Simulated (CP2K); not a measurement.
**GeSiH5Cl (SMILES [SiH3][GeH2][Cl]): PM3**

What is the vertical singlet–triplet gap of GeSiH5Cl at PM3? 

Program for the calculation: CP2K 2026.2.

2 further runs of the same task are left out: 2 set aside as unsound or not needed. Runs told in other sessions of the task aren't counted.

### Step 1. The system as given

GeSiH5Cl has 8 atoms, charge 0, and is taken as a singlet. SMILES: `[SiH3][GeH2][Cl]`. The coordinates come from a PBE0-D4/def2-TZVP relaxation.

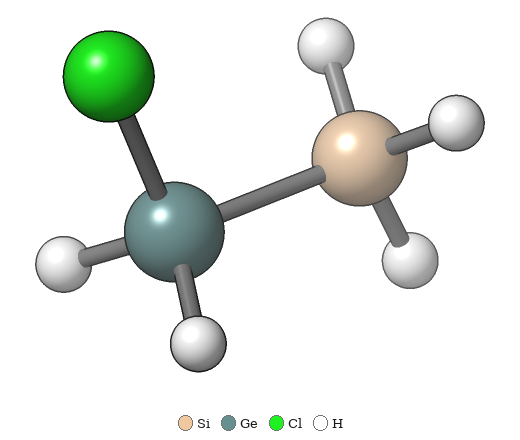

The structure, seen from a chosen angle (silicon light orange, germanium teal, chlorine green, hydrogen white).

### Step 2. A single-point energy at PM3

File gas.inp:

```
&GLOBAL
   PROJECT_NAME gas
   RUN_TYPE ENERGY
   PRINT_LEVEL MEDIUM
&END

&FORCE_EVAL
   METHOD QUICKSTEP
   &DFT
      &QS
         METHOD PM3
         EPS_DEFAULT 1.0E-10
         &SE
            &COULOMB
               CUTOFF [angstrom] 50
               RC_RANGE [angstrom] 0
            &END
            &EXCHANGE
               CUTOFF [angstrom] 50
               RC_RANGE [angstrom] 0
            &END
         &END
      &END
      &POISSON
         PERIODIC NONE
         POISSON_SOLVER ANALYTIC
      &END
      &SCF
         SCF_GUESS ATOMIC
         EPS_SCF 1.0E-06
         MAX_SCF 50
         &OT
            MINIMIZER DIIS
            PRECONDITIONER FULL_ALL
         &END
         &OUTER_SCF
            EPS_SCF 1.0E-06
            MAX_SCF 10
         &END
      &END
      &PRINT
         &MOMENTS
            PERIODIC F
            REFERENCE COM
            MAX_MOMENT 1
         &END
         &MO_CUBES
            NLUMO 3
            NHOMO -1
            WRITE_CUBE F
         &END
         &HIRSHFELD OFF
         &END
      &END
   &END
   &SUBSYS
      &CELL
         ABC 11.7 12.3 11.2
         PERIODIC NONE
      &END
      &COORD
         Si    -0.863600     0.827300    -0.302500
         Ge     0.738300    -0.882000     0.118400
         Cl     1.963100    -0.183700     1.766200
         H     -1.744900     0.416200    -1.427300
         H     -0.149800     2.078700    -0.658900
         H     -1.678500     1.035600     0.920200
         H      1.703100    -1.135200    -1.051200
         H      0.124600    -2.213900     0.579200
      &END
      &TOPOLOGY
         &CENTER_COORDINATES
         &END
      &END
   &END
&END
```

The run is started by

```console
$ OMP_NUM_THREADS=1 cp2k.psmp gas.inp > gas.out
```

What it wrote:

```text
CP2K| version string:                                       CP2K version 2026.2
[...]
 GLOBAL| Method name                                                        CP2K
[...]
 GLOBAL| Run type                                                         ENERGY
[...]
                             - Atoms:                                          8
[...]
                             - Spherical basis functions:                     17
[...]
 Number of electrons:                                                         20
[...]
     1 OT DIIS     0.15E+00    0.0     0.19887628       -18.0407288945 -1.80E+01
[...]
     9 OT DIIS     0.15E+00    0.0     0.00000047       -20.3535556835 -9.22E-11
  *** SCF run converged in     9 steps ***
  Core-core repulsion energy [eV]:                            689.94213098143018
  Core Hamiltonian energy [eV]:                              -803.67830675291691
  Two-electron integral energy [eV]:                         -880.22448155700056
  Electronic energy [eV]:                                   -1243.79054753141713
  Total energy [eV]:                                         -553.84841654998706
  Atomic reference energy [eV]:                               553.50059669069788
  Heat of formation [kcal/mol]:                                -8.02091713751875
[...]
 SE_DIPOLE| Moment [Debye]          2.04091223       0.02869166       1.99510497
 SE_DIPOLE| Derivative [a.u.]       0.00000000       0.00000000       0.00000000
 *** WARNING in qs_scf_post_se.F:140 :: Printing of MO cube files not ***
 *** implemented for Semi-Empirical method.                           ***
 ENERGY| Total FORCE_EVAL ( QS ) energy [hartree]            -20.353555683517474
[...]
```

Run time: 0.72 s. Hardware: 1 thread of Arm Neoverse V1, shared host.

### Step 3. The triplet

File run.inp:

```
&GLOBAL
   PROJECT_NAME run
   RUN_TYPE ENERGY
   PRINT_LEVEL MEDIUM
&END GLOBAL
&FORCE_EVAL
   METHOD QS
   &DFT
      MULTIPLICITY 3
      UKS T
      # Quickstep
      &QS
         METHOD PM3
         EPS_DEFAULT 1.0E-10
         &SE
            &COULOMB
               CUTOFF [angstrom] 50
               RC_RANGE [angstrom] 0
            &END COULOMB
            &EXCHANGE
               CUTOFF [angstrom] 50
               RC_RANGE [angstrom] 0
            &END EXCHANGE
         &END SE
      &END QS
      &POISSON
         PERIODIC NONE
         POISSON_SOLVER ANALYTIC
      &END POISSON
      &SCF
         SCF_GUESS ATOMIC
         EPS_SCF 1.0E-06
         MAX_SCF 50
         &OT
            MINIMIZER DIIS
            PRECONDITIONER FULL_ALL
         &END OT
         &OUTER_SCF
            EPS_SCF 1.0E-06
            MAX_SCF 10
         &END OUTER_SCF
      &END SCF
      # extra output
      &PRINT
         &MOMENTS
            PERIODIC F
            REFERENCE COM
            MAX_MOMENT 1
         &END MOMENTS
         &MO_CUBES
            NLUMO 3
            NHOMO -1
            WRITE_CUBE F
         &END MO_CUBES
         &HIRSHFELD OFF
         &END HIRSHFELD
      &END PRINT
   &END DFT
   # structure
   &SUBSYS
      # box in angstrom
      &CELL
         ABC 11.7 12.3 11.2
         PERIODIC NONE
      &END CELL
      &COORD
         Si    -0.863600     0.827300    -0.302500
         Ge     0.738300    -0.882000     0.118400
         Cl     1.963100    -0.183700     1.766200
         H     -1.744900     0.416200    -1.427300
         H     -0.149800     2.078700    -0.658900
         H     -1.678500     1.035600     0.920200
         H      1.703100    -1.135200    -1.051200
         H      0.124600    -2.213900     0.579200
      &END COORD
      &TOPOLOGY
         &CENTER_COORDINATES
         &END CENTER_COORDINATES
      &END TOPOLOGY
   &END SUBSYS
&END FORCE_EVAL
```

The run is started by

```console
$ OMP_NUM_THREADS=1 cp2k.psmp run.inp > run.out
```

What it wrote:

```text
CP2K| version string:                                       CP2K version 2026.2
[...]
 GLOBAL| Method name                                                        CP2K
[...]
 GLOBAL| Run type                                                         ENERGY
[...]
                             - Atoms:                                          8
[...]
                             - Spherical basis functions:                     17
[...]
 Number of electrons:                                                         11
[...]
     1 OT DIIS     0.15E+00    0.0     0.09434477       -17.9495497762 -1.79E+01
[...]
    12 OT DIIS     0.15E+00    0.0     0.00000069       -20.2673351274 -2.37E-10
  *** SCF run converged in    12 steps ***
  Core-core repulsion energy [eV]:                            689.94213098143018
  Core Hamiltonian energy [eV]:                              -797.74582410897347
  Two-electron integral energy [eV]:                         -887.39708554545462
  Electronic energy [eV]:                                   -1241.44436688170072
  Total energy [eV]:                                         -551.50223590027053
  Atomic reference energy [eV]:                               553.50059669069788
  Heat of formation [kcal/mol]:                                46.08329824421021
[...]
 SE_DIPOLE| Moment [Debye]          0.73955942       0.44858778       1.01295121
 SE_DIPOLE| Derivative [a.u.]       0.00000000       0.00000000       0.00000000
 *** WARNING in qs_scf_post_se.F:140 :: Printing of MO cube files not ***
 *** implemented for Semi-Empirical method.                           ***
 ENERGY| Total FORCE_EVAL ( QS ) energy [hartree]            -20.267335127367730
[...]
```

Wall time 1.2 s (1 thread of Arm Neoverse V1, shared host).

### Step 4. Summary of results

Level: PM3.

| quantity | value |
| --- | --- |
| singlet: total energy | -20.35356 Eh |
| singlet: dipole moment | 2.85 D |
| singlet: heat of formation | -8.0 kcal/mol |
| triplet: total energy | -20.26734 Eh |
| triplet: dipole moment | 1.33 D |
| triplet: heat of formation | 46.1 kcal/mol |
| vertical energy of the triplet above the singlet | 2.346 eV |

At this shape the triplet lies 2.35 eV (226 kJ/mol) above the singlet.
